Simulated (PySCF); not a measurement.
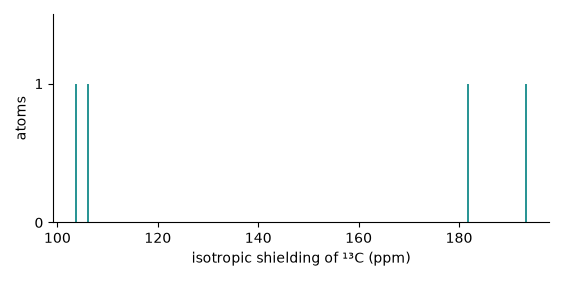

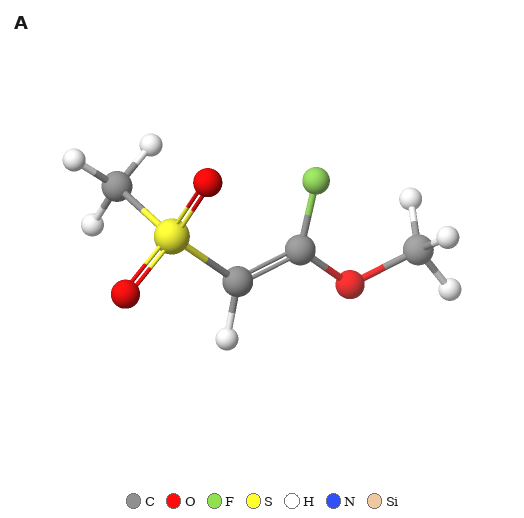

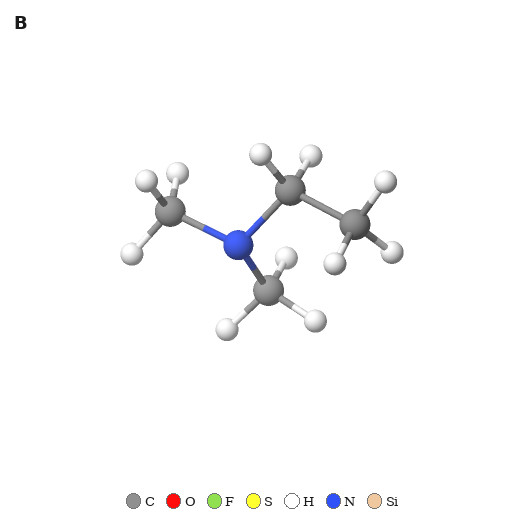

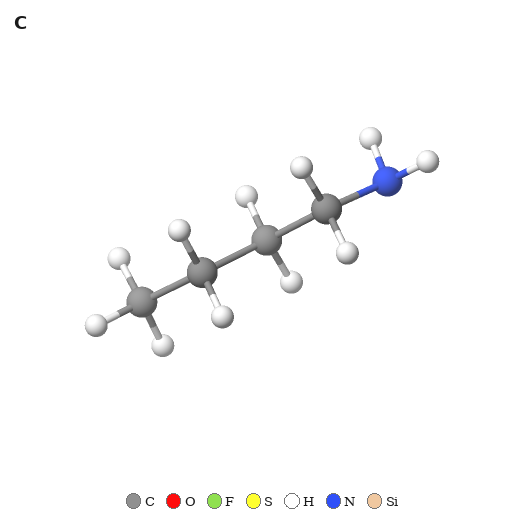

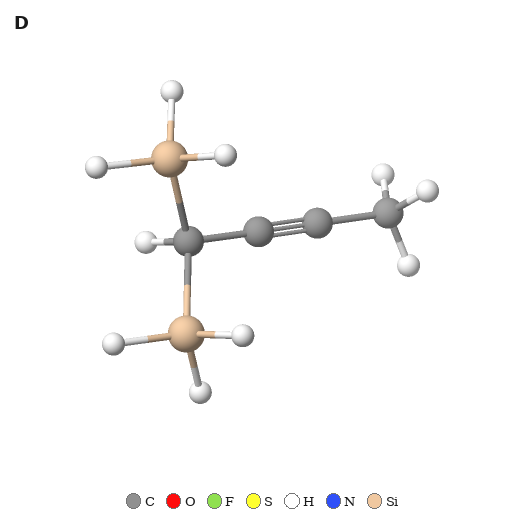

The sticks are computed shieldings of one of the molecules, for one fixed geometry (GFN2-xTB) with near-equal lines merged to their mean. Low shielding means a high chemical shift. Method: GIAO PBE0/pcSseg-1 NMR shielding, non-relativistic, gas phase (PySCF 2.14.0).

Which molecule gives this pattern?

D, `CC#CC([SiH3])[SiH3]`. Its 4 C atoms give lines at 103.6, 106.1, 181.8, 193.4 ppm.

The geometry is semi-empirical. Around Si such bond lengths and angles can be off by a tenth of an ångström or more and by several degrees, and values that hang on the shape move with them.

Time and hardware: 4 timed runs behind this (PBE0/pcSseg-1 NMR shielding; inputs of 16 atoms) needed 12 to 31 s of wall time each, on one thread (processor not recorded).
